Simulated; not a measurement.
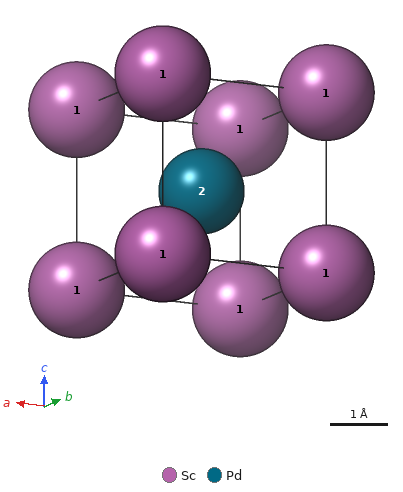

*The input geometry (spheres-only view of the cell of the calculation, seen at an oblique angle; atoms are numbered from 1 in the order of the input). An atom can appear more than once, as a periodic image.*

# Single-point calculation of ScPd

ScPd (Pm-3m, 2 atoms in the cell), computed with DFT, PBEsol, plane waves, PAW, no spin polarisation.

The structure was built on a prototype by a generator; it need not be a known phase. Figures and captions count atoms from 1; the log counts them from 0 in places.

The input
```yaml
crystal:
  lattice:
    - [3.282997953, 0.0, 0.0]
    - [0.0, 3.282997953, 0.0]
    - [0.0, 0.0, 3.282997953]
  atoms:
    - { symbol: Sc, position: [0.0, 0.0, 0.0] }
    - { symbol: Pd, position: [0.5, 0.5, 0.5] }
  symmetry: { detect: false }
basis:
  ecutwfc: "500 eV"
  ecutrho_ratio: 4
kpoints:
  mp_grid: { grid: [10, 10, 10] }
hamiltonian:
  xc: pbesol
scf:
  occupations: { method: gaussian, width: 0.05 }
  algorithm: density_mixing
output:
  forces: true
  stress: true
```

Machine: 4 threads of Arm Neoverse V1, 24 GiB of memory available, shared host.

Launched with:
```bash
dft run input.yaml --threads 4 --pin off --max-ram 9216MiB --backend cpu --events-out ev --progress --plain --runs-dir out
```

Output
```
Engine: dft, aarch64-unknown-linux-gnu
Pseudopotentials: kind: paw
Pseudopotential: Sc, paw, valence charge 11, recommended cutoff 420 eV (normal), Sc.paw
Pseudopotential: Pd, paw, valence charge 18, recommended cutoff 420 eV (normal), Pd.paw
Functional definition: PBEsol
  exchange = pbesol_x
  correlation = pbesol_c
Crystal: 2 atoms, lattice volume = 35.384 Å³
Basis set: ecut = 500 eV, 895 PW (Γ), exchange–correlation on 48×48×48 points (8 copies of the dense FFT grid, shifted against one another)
Bands: 19, of which v1, the nominal top of the filled ones, is band 15 counted from 1 (14 counted from 0)
Symmetry: 1 space group operations
k-points: 504 of 1000 (time reversal used)
Non-local potential: Sc, projectors of the file, l = 0: 3, l = 1: 2, l = 2: 3, l = 3: 1
Non-local potential: Pd, projectors of the file, l = 0: 2, l = 1: 2, l = 2: 2, l = 3: 1
PAW form: soft (Blöchl's): semilocal exchange-correlation on the pseudo side does not see the compensation charge
PAW frozen core: Sc, regenerated for the run's functional, and the local potential with it (the file was generated under x = pbe(κ = 0.804, μ = 0.2195149727645171), c = pbe(β = 0.06672455060314922))
PAW frozen core: Pd, regenerated for the run's functional, and the local potential with it (the file was generated under x = pbe(κ = 0.804, μ = 0.2195149727645171), c = pbe(β = 0.06672455060314922))
PAW one-centre angular grid: Sc, 590 points (default); XC on 64 Gauss nodes
PAW one-centre angular grid: Pd, 590 points (default); XC on 64 Gauss nodes
Initial density: superposition of atomic densities (neutral atoms: chi_scale 0, normalization atom), corrected by the library's trained network
Initial wavefunctions: pseudopotential atomic-orbital guess
Functional: x = pbesol(κ = 0.804, μ = 0.12345679012345678), c = pbesol(β = 0.046)
SCF iter   1: F=—  HF=-9019.801295 eV  |F-HF|=—  |Δ(HF+E_count)|=         —  Δρ=9.33e-3  dr2=3.25e-2  ethr=1.77e-3  ⟨swp⟩=5.0  Hψ=39649  notcnv=0
preconditioner: auto → none  [metal: Δε(μ)=0.027 eV  Ē_g=5.154 eV  σ=0.050 eV  W_gap=0.29  n_scr=6 (ndim 8)  ℏωp=22.5 eV  f_vac=0.000  D(μ)=1.78/eV (n_scr^D=18)  sad-step TF]
SCF iter   2: F=—  HF=-9019.795705 eV  |F-HF|=—  |Δ(HF+E_count)|=   5.59e-3  Δρ=3.91e-3  dr2=5.92e-3  ethr=1.12e-4  ⟨swp⟩=2.1  Hψ=16050  notcnv=0  defer=193
SCF iter   3: F=—  HF=-9019.794348 eV  |F-HF|=—  |Δ(HF+E_count)|=   1.36e-3  Δρ=4.85e-4  dr2=6.86e-5  ethr=2.04e-5  ⟨swp⟩=2.0  Hψ=14489  notcnv=0  defer=193
SCF iter   4: F=—  HF=-9019.794304 eV  |F-HF|=—  |Δ(HF+E_count)|=   4.41e-5  Δρ=5.18e-5  dr2=4.28e-7  ethr=2.37e-7  ⟨swp⟩=2.3  Hψ=13536  notcnv=0  defer=193
iter 5 did not close the SCF: its close was put off for the readings that it lacked (scf_convergence_deferred on its scf_iter line)
SCF iter   5: F=-9019.794304 eV  HF=-9019.794304 eV  |F-HF|=1.23e-9  |Δ(HF+E_count)|=   2.45e-7  Δρ=1.07e-5  dr2=2.64e-8  ethr=1.48e-9  ⟨swp⟩=2.1  Hψ=15082  notcnv=0  defer=193
SCF iter   6: F=-9019.794304 eV  HF=-9019.794304 eV  |F-HF|=1.01e-9  |Δ(HF+E_count)|=   6.71e-9  Δρ=1.91e-6  dr2=1.10e-9  ethr=9.09e-11  ⟨swp⟩=2.0  Hψ=28749  notcnv=0
SCF 1 converged in 6 iterations: F = -9019.794304 eV  dr2 = 1.10e-9
  greatest PAW one-centre occupation: 0.999 electrons in one spin orbital (limit 2), on the Pd atom at site 1 (counted from 0), in its partial waves of l = 0
SCF converged after 6 iterations
Free energy (F): -9019.794304 eV
Harris-Foulkes:  -9019.794304 eV  (|F-HF|=1.01e-9)
Internal energy: -9019.792154 eV  (E = F + TS)
E sigma→0 (E₀):  -9019.793229 eV
Entropy (-TS):   -0.002150 eV (-1.075 meV/atom)
Fermi energy:    15.383705 eV
--- Per-component energies (eV) ---
  E_band       = -339.270003
  E_kinetic    = 776.472745
  E_local      = -2856.170659  (includes V_loc(G=0)·N_el)
  E_nonlocal   = 299.979023
  E_hartree    = 1113.631860
  E_xc         = -272.608385
  E_vxc        = -341.798622  (∫ρ·V_xc dr)
  E_paw        = -4616.128481  (= ΣΔE_a)
  E_vpaw       = -445.018376  (= ΣTr[D̂ρ^β])
  E_aug_tail   = 0.000119  (compensation charges beyond the density's cutoff)
  E_ewald      = -3465.399925
  E_core_change = 0.431549  (= ΣΔE_core)
  E_smearing   = -0.002150  (= −TS)
  E_closure    = -0.000000  (closes the sum)
  Σ components = -9019.794304   (vs F -9019.794304, Δ=0.00e0)
--- Forces (eV/Å), atoms counted from 1 ---
  atom   1  Sc    -0.00000003     0.00000048    -0.00000012
  atom   2  Pd    -0.00000012     0.00000168    -0.00000046
  max |Σ_I F_I| component: 2.16e-6 eV/Å
--- Stress (GPa, compression-positive) ---
       -1.613729       0.000000      -0.000000
        0.000000      -1.613747      -0.000000
       -0.000000      -0.000000      -1.613746
  P = ⅓ Tr σ = -1.6137 GPa (-16.137 kbar)
```

Key numbers

- outcome: converged
- space group (tolerance 0.01 Å): Pm-3m (221)
- electrons treated: 29
- free energy: −9019.7943 eV
- Fermi energy: 15.384 eV
- pressure: −1.61 GPa
- largest force (length of the vector): under 0.001 eV/Å
- wall time: 8.4 s (CPU time 33 s)
- peak memory: 0.69 GiB

Notes

Settings chosen away from the usual ones: crystal.symmetry = {"detect": false}, scf.algorithm = "density_mixing", basis.ecutwfc = "500 eV".
